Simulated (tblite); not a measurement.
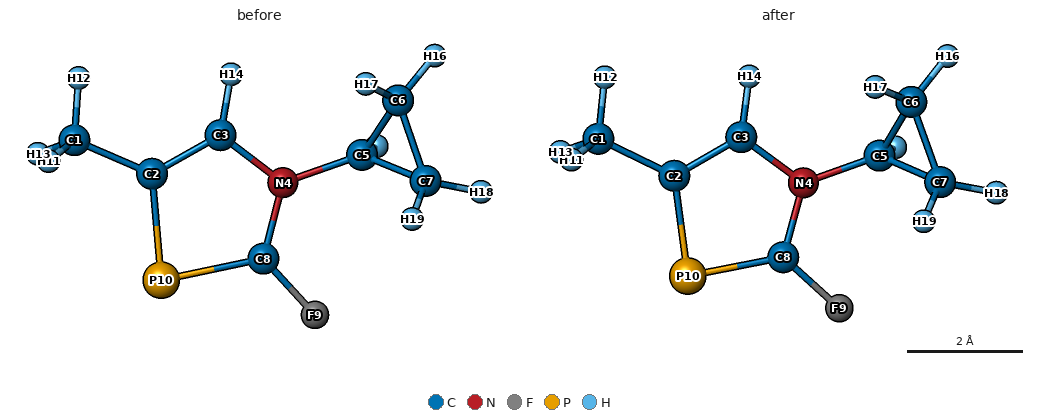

The structure of C₇H₉FNP before (left) and after (right) a relaxation, at one scale.

Style: ball-and-stick. Shown at a tilt.

These are results of GFN2-xTB geometry optimisation, gas phase (tblite 0.8.0), not measurements. 

Summarise the run.

The energy falls by 52.3 kJ/mol in 53 geometry steps. The largest move after the best rigid fit is that of an H atom, 0.19 Å. By element the largest moves are H 0.19 Å, P 0.16 Å, F 0.15 Å, C 0.11 Å, N 0.05 Å. Near-neighbour distances that change, for instance: C–P 1.840 → 1.718 Å, C–P 1.879 → 1.778 Å, C–N 1.481 → 1.427 Å, C–N 1.378 → 1.352 Å. Bond angles that change, for instance: N–C–F 123.3° → 116.9°, F–C–P 121.1° → 127.1°, C–C–P 118.7° → 123.8°. The run took 0.44 s on 1 thread of Arm Neoverse V1, with other jobs on the host.
